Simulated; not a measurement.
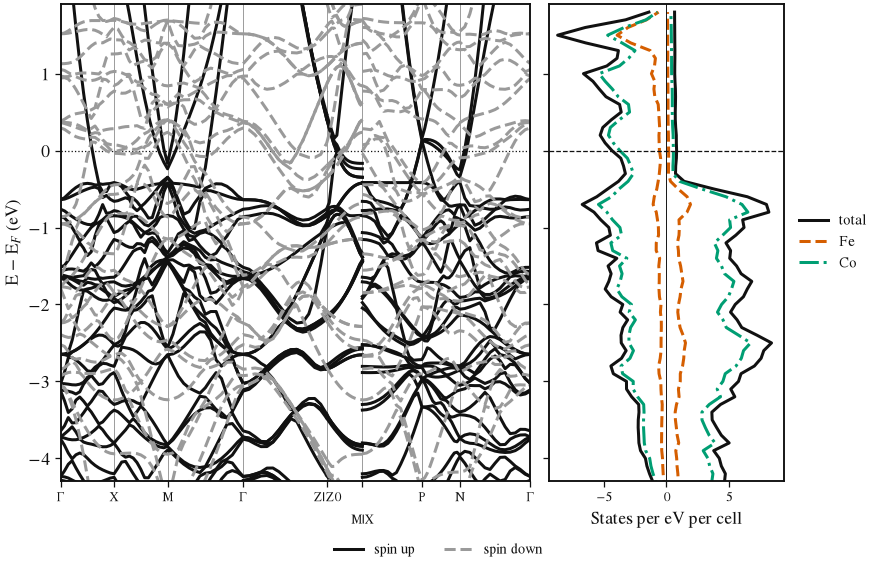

Band structure and density of states. Energies are counted from the Fermi level. The partial curves are projected on Löwdin-orthogonalised atomic shells. Spin-down states are drawn negative.

Structure: FeCo₄, space group I4/m, 5 atoms in the cell.

Method: DFT PBE, scalar-relativistic, plane waves, PAW, spin-polarised, 12×12×12 k mesh, 420 eV cutoff, Gaussian smearing of 0.1 eV.

### Is there a gap at the Fermi level?

A metal: bands cross the Fermi level along this path.

### On which lines of the path do bands cross the Fermi level?

Bands cross the Fermi level on every line of the path.

### How spin-polarised are the states at the Fermi level?

At the Fermi level spin up gives about 0.8 and spin down about 4.3 states per eV, a polarisation (up − down)/(up + down) of about −0.7.

The structure is an invented one, so it need not be a known or stable phase.

Cost: the run behind this (5 atoms in its input, 2 SCF iterations) took 33 s of wall time on 4 threads of Intel Xeon 6975P-C (Granite Rapids), with a peak memory of 1.4 GiB. The host was shared, and the program was a development build.
